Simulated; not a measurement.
Input file:

```
crystal:
  periodic: [false, false, false]
  atoms:
    - {symbol: N, position_ang: [0.142483, 0.326817, 1.082039]}
    - {symbol: Si, position_ang: [-0.104374, -0.223577, -0.492560]}
    - {symbol: Br, position_ang: [0.526082, -2.330491, -0.577692]}
    - {symbol: Br, position_ang: [-2.243977, -0.000607, -0.957504]}
    - {symbol: Br, position_ang: [1.022832, 0.860586, -2.061775]}
    - {symbol: H, position_ang: [0.998374, 0.112784, 1.568360]}
    - {symbol: H, position_ang: [-0.280319, 1.186588, 1.393332]}
basis:
  gaussian: {orbitals: def2-TZVPP}
hamiltonian: {xc: pbe0, dispersion: d4}
output: {orbitals: {seedname: orbitals}}
```

Run with:

```sh
dft run in.yaml --threads 4 --pin off --events-out ev --progress --plain --max-ram 11315MiB
```

Geometry: PBE0-D4/def2-TZVP.

All numbers below come from an electronic-structure code, RKS PBE0-D4/def2-TZVPP.

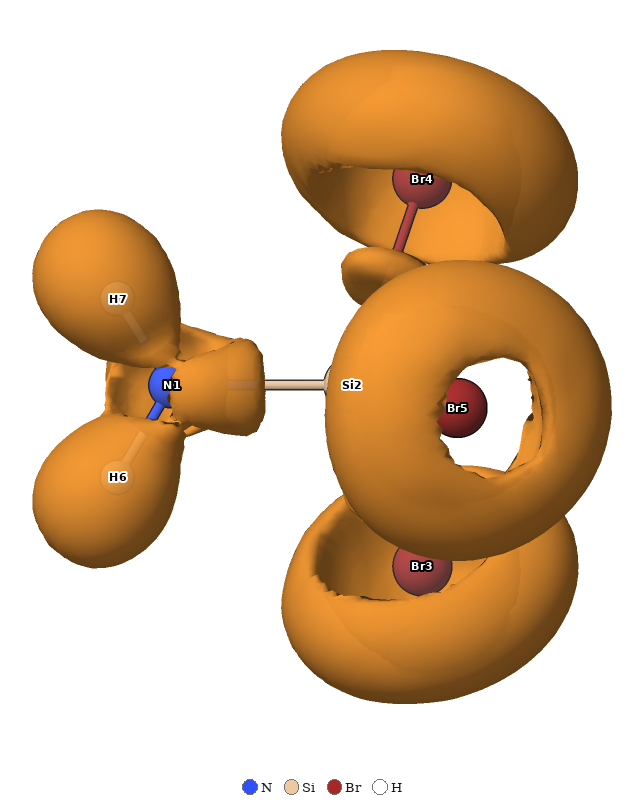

Br3H2NSi (SMILES N[Si](Br)(Br)Br). Isosurface of the electron localisation function at 0.8 (orange), seen across its widest extent. Only the valence region is drawn (cores and ρ < 0.01 e/Å³ removed).

Where are the electrons localised?

Answer. The ELF exceeds this value in three regions between bonded Br–Si atoms (shared pairs), three rings or bowls of non-bonding electrons around Br and one joined region spread over several atoms (H, N), in which their bonds and any lone pairs are merged.

Values along some short contacts:
Si–N (1.69 Å): the ELF peaks at about 0.90 between the atoms; a shared but strongly polarised pair. Si–Br (2.20 Å): the ELF peaks at about 0.85 between the atoms, as expected for a polar covalent bond.

Cost: the PBE0-D4/def2-TZVPP single point behind this (7 atoms in its input) took 6 s of wall time on 4 threads of Intel Xeon Platinum 8488C. The host was shared, so the time is rough. The program was a development build.
